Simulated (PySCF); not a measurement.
HCl (hydrogen chloride)

```
atom    x (Å)    y (Å)    z (Å)
  Cl   0.6462  -0.0058  -0.0057
   H  -0.6404   0.0083  -0.0226
```

Geometry: PBE0-D3(BJ)/ma-def2-SVP.

Theory: DFT single point, gas phase, functional wB97X (PySCF).

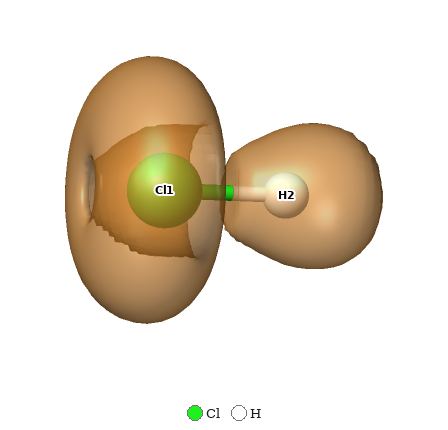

Figure 1. Isosurface of the ELF at 0.8 (orange), seen from one side. Core shells and regions of very low density are left out.

### What do the ELF domains correspond to?

The ELF exceeds this value in one region around a hydrogen nucleus and one ring or bowl of non-bonding electrons around Cl. Profiles from the grid: Cl–H (1.29 Å): the ELF climbs to about 1 towards the hydrogen, as it does in any bond to H.

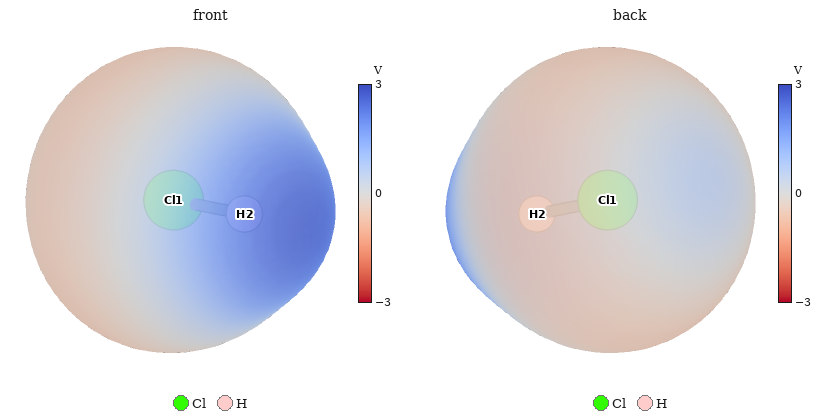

Figure 2. The electrostatic potential painted on the density surface at 0.002 e/bohr³, seen from the front and from behind; the colour scale runs from red (negative) to blue (positive).

### Which sites attract a positive test charge, and which a negative one?

A positive charge is drawn to the negative regions and a negative charge to the positive ones. The most negative region (about −0.5 V) lies over Cl1, the most positive (about +2.5 V) over H2. Cl1 shows a σ-hole: about +0.6 V at the tip opposite its bond, against about −0.5 V on its flanks.

### What dipole moment does the calculation give?

Its dipole moment is 1.28 D.

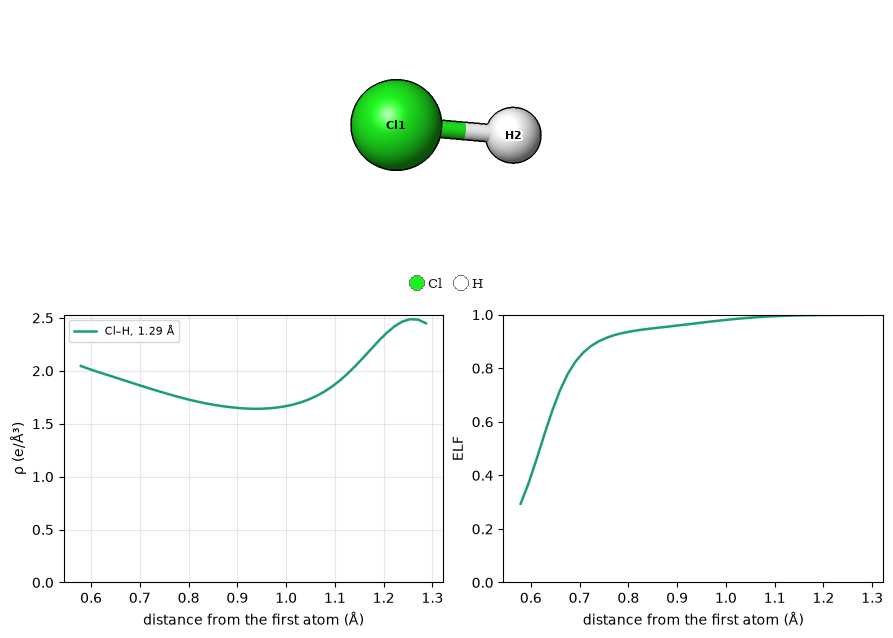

Figure 3. Electron density and electron localisation function along straight lines between neighbouring atoms. The curves leave out the atomic cores. The structure is drawn too.

### What can be read from the curves?

Cl–H (1.29 Å): the density is about 1.9 e/Å³ at the midpoint; the ELF climbs to about 1 towards the hydrogen.

Time and hardware: the PySCF run behind this (2 atoms in its input) needed 0.43 s (wall time) on one thread of Arm Neoverse V2, with a peak memory of 0.3 GiB. The host was shared with other jobs.
